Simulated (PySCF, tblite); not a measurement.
# C6H15B: changes of charge, part 3 of 4

tblite 0.8.0 and PySCF 2.14.0. Atoms count from 0. The steps go on from the part before.

## 13. Single point (C₆H₁₅B+ (doublet)): wB97X-D3(BJ)/ma-def2-TZVP in acetonitrile

Geometry: PBE0-D3(BJ)/ma-def2-SVP.

Job settings and geometry (Å):

```
{"job": {"kind": "sp", "xc": "wB97X", "basis": "ma-def2-TZVP", "d3": "d3bj", "grid": 2, "solvent": "acetonitrile"}, "charge": 1, "multiplicity": 2}
C     -1.574487     1.862414     0.637122
C     -0.226953     1.240984     0.525913
B      0.165854    -0.337537     0.279264
C      1.594556    -0.873297     0.230269
C      2.750518     0.104995     0.018085
C     -1.224308    -1.136220     0.088854
C     -1.494911    -1.246821    -1.398177
H     -2.110858     1.538496     1.540498
H     -2.194085     1.680492    -0.253476
H     -1.460819     2.958925     0.715245
H      0.405237     1.340828     1.434489
H      0.343338     1.547169    -0.381515
H      1.628877    -1.697871    -0.508037
H      1.704676    -1.397685     1.206073
H      3.716582    -0.415146     0.058378
H      2.686188     0.598752    -0.963210
H      2.769203     0.885607     0.794170
H     -2.078211    -0.749840     0.655969
H     -0.881384    -2.090056     0.547954
H     -0.630173    -1.604398    -1.974456
H     -2.310314    -1.980528    -1.538319
H     -1.850934    -0.301239    -1.833739
```

Output:

```text
final grid: 159040 points
cycle   1  E = -262.5389914240  dE = -1.301e-03  |g| = 1.356e-02  |ddm| = 2.653e-01
cycle   2  E = -262.5391246128  dE = -1.332e-04  |g| = 7.383e-03  |ddm| = 7.109e-02
cycle   3  E = -262.5391602721  dE = -3.566e-05  |g| = 1.990e-03  |ddm| = 1.317e-02
cycle   4  E = -262.5391676602  dE = -7.388e-06  |g| = 7.308e-04  |ddm| = 1.231e-02
cycle   5  E = -262.5391690216  dE = -1.361e-06  |g| = 4.391e-04  |ddm| = 2.112e-03
cycle   6  E = -262.5391698090  dE = -7.874e-07  |g| = 2.271e-04  |ddm| = 1.419e-03
cycle   7  E = -262.5391701791  dE = -3.701e-07  |g| = 1.210e-04  |ddm| = 1.220e-03
cycle   8  E = -262.5391702422  dE = -6.308e-08  |g| = 5.065e-05  |ddm| = 4.940e-04
cycle   9  E = -262.5391702567  dE = -1.450e-08  |g| = 2.370e-05  |ddm| = 2.586e-04
cycle  10  E = -262.5391702593  dE = -2.672e-09  |g| = 1.006e-05  |ddm| = 1.032e-04
converged SCF energy = -262.5391702593
```

Wall time 54 s (1 thread of Arm Neoverse V2, shared host); peak memory 1.8 GiB.

## 14. Single point (C₆H₁₅B− (doublet)): wB97X-D3(BJ)/ma-def2-TZVP

Geometry: PBE0-D3(BJ)/ma-def2-SVP, that of another charge or spin state.

Job settings and geometry (Å):

```
{"job": {"kind": "sp", "xc": "wB97X", "basis": "ma-def2-TZVP", "d3": "d3bj", "grid": 2}, "charge": -1, "multiplicity": 2}
C     -1.590843     1.850031     0.486117
C     -0.165251     1.342991     0.311104
B      0.098249    -0.211336     0.311074
C      1.573541    -0.769005     0.334336
C      2.739207     0.179826     0.087397
C     -1.086014    -1.252811     0.219790
C     -1.471183    -1.418678    -1.259196
H     -2.009817     1.545020     1.458359
H     -2.264402     1.452977    -0.289564
H     -1.651909     2.948725     0.437330
H      0.507038     1.804225     1.059628
H      0.259378     1.703951    -0.649254
H      1.631875    -1.647791    -0.335482
H      1.659069    -1.222018     1.345694
H      3.713706    -0.326470     0.172022
H      2.691477     0.623950    -0.920034
H      2.745349     1.015528     0.804677
H     -1.972513    -0.920441     0.785977
H     -0.790135    -2.236292     0.623899
H     -0.621337    -1.777399    -1.862397
H     -2.289512    -2.144636    -1.388632
H     -1.806693    -0.468600    -1.705129
```

Output:

```text
final grid: 159040 points
cycle   1  E = -262.7742195082  dE = -5.433e-04  |g| = 1.077e-02  |ddm| = 1.536e+01
cycle   2  E = -262.7743804352  dE = -1.609e-04  |g| = 7.704e-03  |ddm| = 1.002e+01
cycle   3  E = -262.7744691866  dE = -8.875e-05  |g| = 2.599e-03  |ddm| = 4.396e+00
cycle   4  E = -262.7745747677  dE = -1.056e-04  |g| = 2.547e-03  |ddm| = 6.929e+00
cycle   5  E = -262.7746498892  dE = -7.512e-05  |g| = 2.664e-03  |ddm| = 4.938e+00
cycle   6  E = -262.7743452025  dE =  3.047e-04  |g| = 2.119e-03  |ddm| = 2.596e+01
cycle   7  E = -262.7741374925  dE =  2.077e-04  |g| = 1.518e-03  |ddm| = 3.817e+01
cycle   8  E = -262.7741198362  dE =  1.766e-05  |g| = 9.290e-04  |ddm| = 2.670e+01
cycle   9  E = -262.7741394373  dE = -1.960e-05  |g| = 7.312e-04  |ddm| = 9.851e+00
cycle  10  E = -262.7741454369  dE = -6.000e-06  |g| = 6.809e-04  |ddm| = 2.756e+00
cycle  11  E = -262.7741547346  dE = -9.298e-06  |g| = 5.631e-04  |ddm| = 7.045e+00
cycle  12  E = -262.7741728900  dE = -1.816e-05  |g| = 4.962e-04  |ddm| = 6.747e+00
cycle  13  E = -262.7741822788  dE = -9.389e-06  |g| = 4.053e-04  |ddm| = 5.895e+00
cycle  14  E = -262.7741942422  dE = -1.196e-05  |g| = 2.959e-04  |ddm| = 7.882e+00
cycle  15  E = -262.7741987213  dE = -4.479e-06  |g| = 2.383e-04  |ddm| = 4.210e+00
cycle  16  E = -262.7742008157  dE = -2.094e-06  |g| = 2.124e-04  |ddm| = 2.348e+00
cycle  17  E = -262.7742029333  dE = -2.118e-06  |g| = 1.923e-04  |ddm| = 1.568e+00
cycle  18  E = -262.7742056756  dE = -2.742e-06  |g| = 1.600e-04  |ddm| = 2.490e+00
cycle  19  E = -262.7742089645  dE = -3.289e-06  |g| = 1.034e-04  |ddm| = 5.021e+00
cycle  20  E = -262.7742100898  dE = -1.125e-06  |g| = 4.732e-05  |ddm| = 3.559e+00
cycle  21  E = -262.7742102664  dE = -1.767e-07  |g| = 2.346e-05  |ddm| = 1.354e+00
cycle  22  E = -262.7742102935  dE = -2.706e-08  |g| = 1.311e-05  |ddm| = 5.599e-01
cycle  23  E = -262.7742102992  dE = -5.724e-09  |g| = 6.701e-06  |ddm| = 2.125e-01
converged SCF energy = -262.7742102992
```

Wall time 1.8 min (1 thread of Arm Neoverse V2, shared host); peak memory 1.8 GiB.

## 15. Relaxing the molecule with GFN2-xTB

This step treats C₆H₁₅B− (doublet), labelled `CC[B-](CC)CC` (the label fixes atoms and charge, not where charge and spin sit).

Job settings and geometry (Å):

```
{"job": {"kind": "relax", "xc": "GFN2-xTB", "basis": "xTB"}, "charge": -1, "multiplicity": 2}
C     -1.574600     1.843900     0.480800
C     -0.176000     1.351600     0.288100
B      0.115700    -0.218900     0.314300
C      1.571000    -0.754400     0.313700
C      2.736000     0.176000     0.098700
C     -1.097000    -1.254500     0.211000
C     -1.470800    -1.412800    -1.270200
H     -1.998400     1.554000     1.463400
H     -2.255400     1.446100    -0.290800
H     -1.661300     2.946000     0.442600
H      0.500100     1.800300     1.052800
H      0.250900     1.697200    -0.649400
H      1.620700    -1.645400    -0.318900
H      1.666500    -1.223900     1.336800
H      3.706200    -0.309500     0.172500
H      2.685100     0.625900    -0.899000
H      2.746600     1.021700     0.807700
H     -1.976000    -0.931900     0.782500
H     -0.792200    -2.230400     0.632300
H     -0.612000    -1.774500    -1.853500
H     -2.297100    -2.132100    -1.383500
H     -1.809700    -0.463700    -1.705900
```

Output:

```text
step      E/eV     max force
  0    -592.73168    1.923
  1    -592.88528    0.842
  2    -592.96533    0.887
  3    -593.05433    0.962
  4    -593.13085    0.923
  5    -593.17140    0.558
  6    -593.19733    0.355
  7    -593.21179    0.236
  8    -593.22223    0.321
  9    -593.23009    0.241
 10    -593.23585    0.216
 11    -593.24103    0.206
 12    -593.24686    0.291
 13    -593.25349    0.290
 14    -593.25967    0.185
 15    -593.26423    0.150
 16    -593.26704    0.121
 17    -593.26911    0.131
 18    -593.27113    0.089
 19    -593.27297    0.095
 20    -593.27462    0.084
 21    -593.27620    0.096
 22    -593.27798    0.098
 23    -593.28019    0.112
 24    -593.28301    0.141
 25    -593.28650    0.117
 26    -593.29078    0.171
 27    -593.29596    0.208
 28    -593.30149    0.212
 29    -593.30647    0.185
 30    -593.31040    0.139
 31    -593.31356    0.128
 32    -593.31660    0.159
 33    -593.31922    0.161
 34    -593.32104    0.091
 35    -593.32227    0.079
 36    -593.32316    0.072
 37    -593.32379    0.085
 38    -593.32432    0.048
 39    -593.32480    0.056
 40    -593.32542    0.074
 41    -593.32607    0.101
 42    -593.32695    0.091
 43    -593.32770    0.054
 44    -593.32823    0.045
 45    -593.32864    0.057
 46    -593.32912    0.071
 47    -593.32977    0.062
 48    -593.33053    0.059
 49    -593.33128    0.062
 50    -593.33200    0.071
 51    -593.33289    0.073
 52    -593.33410    0.104
 53    -593.33546    0.108
 54    -593.33643    0.064
 55    -593.33695    0.039
 56    -593.33728    0.044
 57    -593.33767    0.054
 58    -593.33814    0.061
 59    -593.33854    0.037
 60    -593.33875    0.048
 61    -593.33895    0.030
 62    -593.33909    0.024
 63    -593.33926    0.021
 64    -593.33939    0.024
 65    -593.33953    0.026
 66    -593.33966    0.024
 67    -593.33986    0.034
 68    -593.34012    0.045
 69    -593.34046    0.053
 70    -593.34086    0.057
 71    -593.34131    0.060
 72    -593.34185    0.060
 73    -593.34243    0.050
 74    -593.34292    0.041
 75    -593.34325    0.040
 76    -593.34349    0.038
 77    -593.34373    0.035
 78    -593.34398    0.035
 79    -593.34418    0.055
 80    -593.34441    0.035
 81    -593.34459    0.028
 82    -593.34478    0.031
 83    -593.34494    0.031
 84    -593.34519    0.035
 85    -593.34550    0.046
 86    -593.34592    0.057
 87    -593.34637    0.052
 88    -593.34677    0.037
 89    -593.34705    0.034
 90    -593.34722    0.027
 91    -593.34733    0.030
 92    -593.34743    0.022
 93    -593.34752    0.020
 94    -593.34760    0.018
 95    -593.34766    0.017
 96    -593.34777    0.026
 97    -593.34787    0.031
 98    -593.34800    0.032
 99    -593.34813    0.030
100    -593.34828    0.025
101    -593.34846    0.025
102    -593.34861    0.019
103    -593.34871    0.017
104    -593.34877    0.017
105    -593.34883    0.014
106    -593.34889    0.014
107    -593.34893    0.015
108    -593.34897    0.016
109    -593.34900    0.014
110    -593.34908    0.013
111    -593.34915    0.018
112    -593.34924    0.022
113    -593.34934    0.031
114    -593.34952    0.037
115    -593.34985    0.046
116    -593.35043    0.067
117    -593.35123    0.087
118    -593.35232    0.083
119    -593.35359    0.072
120    -593.35484    0.082
121    -593.33628    0.470
122    -593.35658    0.071
123    -593.35756    0.069
124    -593.35916    0.171
125    -593.36037    0.053
126    -593.36113    0.056
127    -593.36115    0.257
128    -593.36390    0.052
129    -593.36511    0.062
130    -593.35950    0.393
131    -593.36731    0.068
132    -593.36872    0.070
133    -593.36587    0.368
134    -593.37189    0.061
135    -593.37373    0.074
136    -593.37039    0.444
137    -593.37771    0.085
138    -593.37977    0.088
139    -593.37884    0.405
140    -593.38516    0.097
141    -593.38750    0.077
142    -593.38677    0.379
143    -593.39354    0.070
144    -593.39614    0.070
145    -593.39538    0.376
146    -593.40256    0.067
147    -593.40494    0.078
148    -593.40556    0.299
149    -593.40898    0.067
150    -593.40994    0.062
151    -593.41116    0.115
152    -593.41206    0.066
153    -593.41283    0.048
154    -593.41368    0.061
155    -593.41431    0.051
156    -593.41504    0.060
157    -593.41610    0.062
158    -593.41708    0.053
159    -593.41766    0.070
160    -593.41817    0.045
161    -593.41871    0.054
162    -593.41940    0.057
163    -593.41993    0.044
164    -593.42049    0.041
165    -593.42086    0.040
166    -593.42119    0.042
167    -593.42153    0.032
168    -593.42177    0.025
169    -593.42193    0.024
170    -593.42207    0.027
171    -593.42224    0.027
172    -593.42245    0.037
173    -593.42268    0.042
174    -593.42288    0.039
175    -593.42305    0.029
176    -593.42319    0.024
177    -593.42337    0.028
178    -593.42366    0.034
179    -593.42399    0.042
180    -593.42428    0.050
181    -593.42460    0.055
182    -593.42494    0.048
183    -593.42527    0.028
184    -593.42544    0.038
185    -593.42548    0.033
186    -593.42559    0.017
187    -593.42562    0.012
188    -593.42568    0.012
189    -593.42572    0.013
190    -593.42576    0.010
191    -593.42578    0.010
192    -593.42581    0.010
193    -593.42583    0.012
194    -593.42587    0.013
195    -593.42591    0.015
196    -593.42598    0.016
197    -593.42606    0.015
198    -593.42614    0.018
199    -593.42620    0.022
200    -593.42628    0.023
201    -593.42636    0.022
202    -593.42645    0.018
203    -593.42653    0.015
204    -593.42660    0.017
205    -593.42668    0.022
206    -593.42677    0.024
207    -593.42686    0.021
208    -593.42692    0.015
209    -593.42697    0.014
210    -593.42701    0.012
211    -593.42705    0.013
212    -593.42708    0.014
213    -593.42710    0.012
214    -593.42712    0.010
```

The steps of the relaxation: (not every step is listed)

```
step  energy from step 0 (eV)  largest force (eV/Å)
   0                   0.0000                1.9231
   1                  -0.1536                0.8418
   2                  -0.2337                0.8871
   3                  -0.3227                0.9623
   4                  -0.3992                0.9228
   5                  -0.4397                0.5578
   6                  -0.4656                0.3553
   7                  -0.4801                0.2358
   8                  -0.4905                0.3209
  28                  -0.5698                0.2117
  48                  -0.5988                0.0593
  68                  -0.6084                0.0450
  88                  -0.6151                0.0372
 108                  -0.6173                0.0156
 128                  -0.6322                0.0516
 148                  -0.6739                0.2985
 168                  -0.6901                0.0255
 188                  -0.6940                0.0120
 208                  -0.6952                0.0152
 209                  -0.6953                0.0145
 210                  -0.6953                0.0123
 211                  -0.6954                0.0128
 212                  -0.6954                0.0137
 213                  -0.6954                0.0121
 214                  -0.6954                0.0102
```

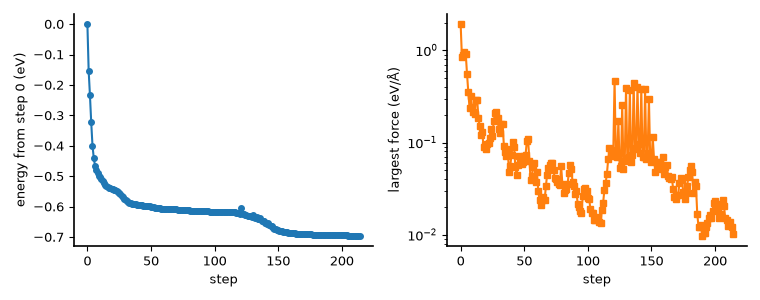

Energy and force, step by step.

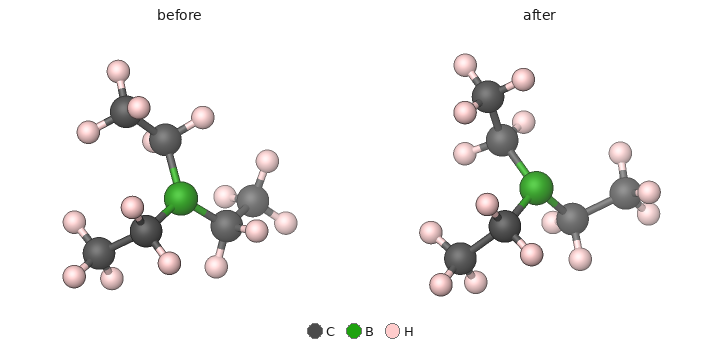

The geometry before (left) and after (right).

Distances of close pairs at the start and the end, largest changes first:

```
  bond  before (Å)  after (Å)  change (Å)
 B2–C3       1.551      1.639      +0.088
 C1–B2       1.598      1.640      +0.042
 C0–C1       1.495      1.534      +0.039
 B2–C5       1.598      1.634      +0.036
 C3–C4       1.506      1.538      +0.032
C3–H13       1.130      1.099      -0.031
C1–H11       1.087      1.108      +0.021
 C0–H7       1.109      1.091      -0.018
```

The end geometry stands in the next job.

## 16. Infrared spectrum with GFN2-xTB

Job settings and geometry (Å):

```
{"job": {"kind": "ir", "xc": "GFN2-xTB", "basis": "xTB"}, "charge": -1, "multiplicity": 2}
C     -1.426030     2.118367     0.570201
C     -0.376154     1.366780    -0.258800
B      0.069153    -0.085813     0.358669
C      1.575458    -0.553526    -0.087075
C      2.702499     0.016237     0.790566
C     -1.057414    -1.266288     0.267307
C     -1.421016    -1.711126    -1.167297
H     -1.056537     2.298587     1.580843
H     -2.334925     1.522845     0.651629
H     -1.699423     3.088303     0.132247
H      0.500900     2.023342    -0.350753
H     -0.786592     1.287636    -1.284972
H      1.814135    -0.258855    -1.126044
H      1.667288    -1.648137    -0.060225
H      3.703052    -0.279602     0.445383
H      2.659924     1.105262     0.794327
H      2.590062    -0.323525     1.820916
H     -2.001000    -0.971272     0.751204
H     -0.722306    -2.169017     0.800820
H     -0.527086    -2.049274    -1.690185
H     -2.157247    -2.527791    -1.189055
H     -1.838282    -0.872615    -1.723687
```

Output:

```text
mode    cm-1     km/mol
  1      20.3      0.96
  2      50.3      1.45
  3      73.2      0.77
  4     143.6      2.98
  5     172.3      0.86
  6     190.2      0.23
  7     233.7      0.48
  8     240.0      0.19
  9     256.6      1.08
 10     302.4      0.68
 11     369.8      2.52
 12     456.7      0.70
 13     631.7      2.74
 14     724.6      2.23
 15     731.4      2.17
 16     759.2      5.89
 17     883.3     35.85
 18     891.6     36.93
 19     945.3     11.82
 20     969.6      2.06
 21     982.8     10.62
 22    1002.6      7.61
 23    1006.3      2.78
 24    1025.5     10.38
 25    1035.6      2.95
 26    1061.8     28.06
 27    1068.7     19.33
 28    1257.5     15.28
 29    1268.3      8.21
 30    1274.5     12.57
 31    1285.4     12.50
 32    1290.1     26.72
 33    1297.8      4.23
 34    1379.3      7.21
 35    1392.4     11.79
 36    1394.0     10.50
 37    1512.6     19.18
 38    1516.8      5.22
 39    1519.4      3.93
 40    1522.9      0.24
 41    1523.5      0.75
 42    1526.6      0.88
 43    1527.7     10.62
 44    1528.6      2.37
 45    1532.8      1.98
 46    2704.3    164.17
 47    2741.0    247.39
 48    2832.1    181.93
 49    2837.7    208.67
 50    2857.8    228.98
 51    2861.5    147.08
 52    2863.1    245.58
 53    2876.9    277.98
 54    2880.1    162.52
 55    2973.7     89.82
 56    2976.6    125.91
 57    2992.9     56.76
 58    2993.7    127.35
 59    2997.4     96.35
 60    3002.2     62.88
ZPE 509.434  H(298)-E 540.010  G(298)-E 415.695 kJ/mol  S 416.95 J/(mol K)
```

Which atoms move in the most intense modes:

```
cm⁻¹  km/mol               atoms
2704   164.2            H11 90 %
2741   247.4            H12 89 %
2832   181.9  H17 45 %, H18 45 %
2838   208.7            H20 82 %
2858   229.0            H14 82 %
2863   245.6  H17 39 %, H18 38 %
2877   278.0   H10 66 %, H9 19 %
2880   162.5            H13 72 %
```

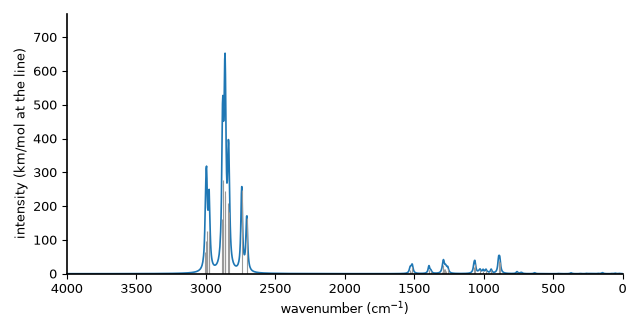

The infrared spectrum from these modes, unscaled. Lines are broadened to a width of 14 cm⁻¹ (Lorentzian).

(Part 3 of 4 ends here.)
